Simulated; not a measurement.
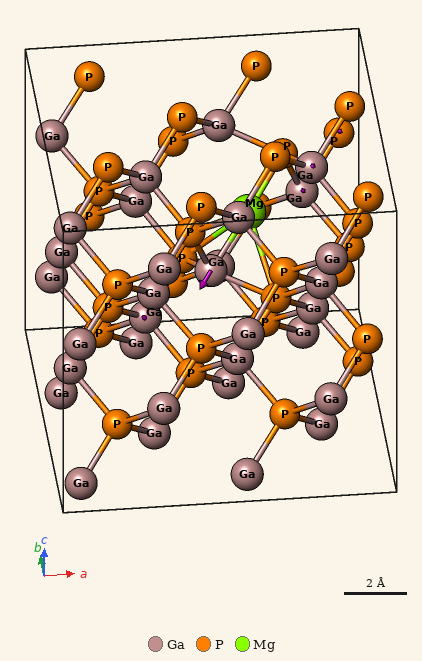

A relaxation of a defect cell of composition Ga32P32Mg (cell charge +2). The starting structure is drawn; purple arrows show the displacements, at their true length.

A ball-and-stick model of the cell of the calculation (origin shifted), seen from a free direction.

The calculation used an electronic-structure code, DFT, PBEsol, PAW, plane waves. Set-up: plane-wave cutoff 420 eV; k-point mesh 1 × 1 × 1; mesh shifted by (0.25, 0.25, 0.25); collinear spin; atoms relaxed in a fixed cell; force threshold 0.03 eV/Å; at most 80 steps.

Question: Which element moves most?

Answer: Gallium: up to 0.76 Å, against 0.55 Å for magnesium.

Question: What happened in the run?

Answer: The atom that moves furthest is a Ga atom (0.76 Å along [−1 −1 −1]). Largest moves by element: Ga 0.76 Å, Mg 0.55 Å, P 0.47 Å. The cell stays as it was. Some distances before and after: P–P 2.981 → 3.454 Å, Mg–P 3.031 → 2.651 Å, Mg–P 3.005 → 2.654 Å, Mg–P 2.966 → 2.653 Å. Bond angles that change, for instance: P–Ga–Mg 83.6° → 64.5°, P–Ga–Mg 82.2° → 64.5°, Ga–P–Mg 80.6° → 97.3°. The energy falls by 1.394 eV per cell of the calculation in 7 geometry steps. The largest force component goes from 1.3 to 0.019 eV/Å. The program noted that the starting moments weren't kept.

Limits of the set-up: the cell is charged, on a uniform background, and energies carry no finite-size correction.

Cost: the PBEsol relaxation behind this (65 atoms in its input) took 8.8 s on one NVIDIA GB200 GPU, with 8 threads of Arm Neoverse V2. Command: `dft run in.yaml --threads 8 --pin off --max-ram 118750MiB --runs-dir r --events-out ev --progress --plain --backend cuda --devices 0, --max-vram 170GiB`. The host was shared with other jobs. The program was a development build.
